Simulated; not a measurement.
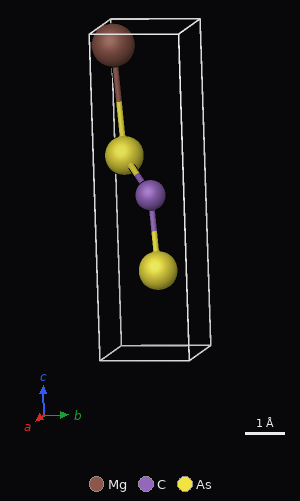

Starting frame of a dynamics run of a 4-atom cell of MgAs2C. A ball-and-stick model of the reduced simulation cell, seen slightly off an axis. Bonds to atoms that aren't drawn are left out. Lengths and directions refer to the drawn axes.

Level of theory: DFT, PBEsol, plane waves, PAW.

The input:
```yaml
crystal:
  lattice:
    - [1.5390595442, 0.8885764421, 8.7365915747]
    - [-1.5390595442, 0.8885764421, 8.7365915747]
    - [0.0, -1.7771528843, 8.7365915747]
  atoms:
    - { symbol: Mg, position: [0.9736400194, -0.0263599806, -0.0263599806] }
    - { symbol: C, position: [0.4946589909, 0.4946589909, 0.4946589909] }
    - { symbol: As, position: [0.4188659016, 0.4188659016, 0.4188659016] }
    - { symbol: As, position: [0.8628350881, 0.8628350881, 0.8628350881] }
kpoints:
  mp_grid: { grid: [6, 6, 6] }
hamiltonian:
  xc: pbesol
scf:
  occupations: { method: fermi_dirac, width: 0.02 }
md:
  ensemble: npt_langevin
  temperature: 200
  timestep: 1.0
  n_steps: 40
  initial_velocities: maxwell_boltzmann
  seed: 3590
```

Run as
```bash
dft run input.yaml --threads 4 --pin off --max-ram 3686MiB --backend cpu --events-out ev --progress --plain --runs-dir out
```

Question: What does the trajectory do?

Answer: The mean temperature in the second half is 156 K (standard deviation 24 K). The potential energy is still drifting at the end, so the run hasn't reached equilibrium. The potential energy in the second half lies on average 8.5 meV per atom above the first frame. The mean pressure there is 0.9 GPa. The volume ends −4.2 % from the start. Root-mean-square distances from the starting positions over the second half, with the common drift of all atoms taken out: As 0.07 Å, C 0.05 Å, Mg 0.04 Å. The run lasts only 40 fs, too short to tell vibration from diffusion.

Along the run (each row but the first and the last is the mean over the interval that it begins):

```csv
time (fs),potential energy (meV/atom),T (K),p (GPa)
0.0,0.0,150,-1.2
5.0,1.5,119,-1.2
10.0,3.9,98,-0.8
15.0,4.5,125,0.1
20.0,4.6,154,1.0
25.0,6.2,180,1.3
30.0,9.0,169,1.1
35.0,12.9,126,0.6
40.0,15.0,123,0.2
```

The paths of the atoms, magnified 5 times:

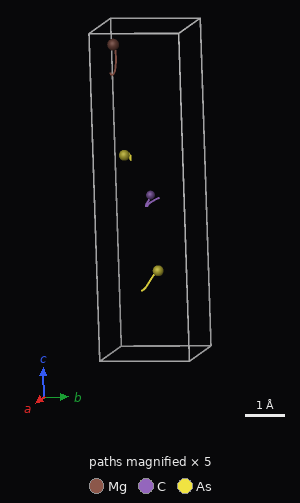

Cost: 4.4 min on 4 threads of Arm Neoverse N1 (shared host), peak memory 0.73 GiB.
